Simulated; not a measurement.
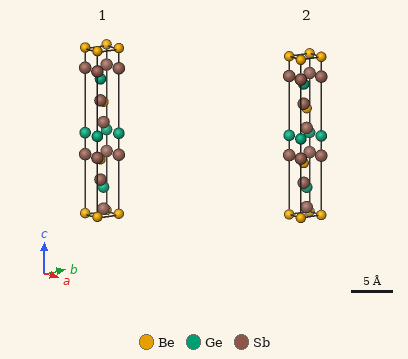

Two geometries of a crystal of BeGeSb2 (a generated structure, set up in R3m), drawn at one scale. One is the start of a relaxation, the other its converged end. A spheres-only model of the conventional cell (3 times the calculation's cell), seen slightly off an axis. Lengths and directions refer to the drawn axes.

The calculation used an electronic-structure code, DFT, PBE, plane waves, PAW. Set-up: plane-wave cutoff 420 eV; k-point mesh 6 × 6 × 6; occupations fermi dirac; smearing width 0.02 eV; no spin polarisation; cell and atoms relaxed; force threshold 0.005 eV/Å.

**Which geometry has the lower energy?**

Structure 1 is the relaxed one. A Sb atom moves most relative to the cell: 0.23 Å along −c. Largest moves by element: Sb 0.23 Å, Be 0.16 Å, Ge 0.14 Å. The drawn cell changes as follows: a = b 3.995 → 4.188 Å (+4.8 %), c 19.573 → 20.505 Å (+4.8 %); the volume changes by +15.1 %. Among the contacts that change: Ge–Sb 2.447 → 2.701 Å, Ge–Sb 2.447 → 2.662 Å, Be–Sb 2.447 → 2.506 Å, Be–Sb 2.447 → 2.462 Å. Among the angles between lasting bonds that change: Sb–Be–Sb 109.5° → 100.8°, Be–Sb–Ge 109.5° → 100.8°, Sb–Ge–Sb 109.5° → 101.7°. The space group stays R3m (No. 160). Over 6 accepted moves (7 points after the start) the energy falls by 308 meV per atom. The largest force component goes from 3.2 to 0.00023 eV/Å. The pressure goes from 14.04 to 0.02 GPa. The SCF was repeated once at an unchanged geometry on a basis and grid sized afresh for the cell, which shifted the energy by 0.7 meV per atom at most.

The PBE relaxation behind this (4 atoms in its input) took 62 s (wall time) on 2 threads of Arm Neoverse N1. Command: `dft run input.yaml --threads 2 --pin off --max-ram 2211MiB --backend cpu --events-out ev --progress --plain --runs-dir out`. The host was shared with other jobs. The program was a development build.
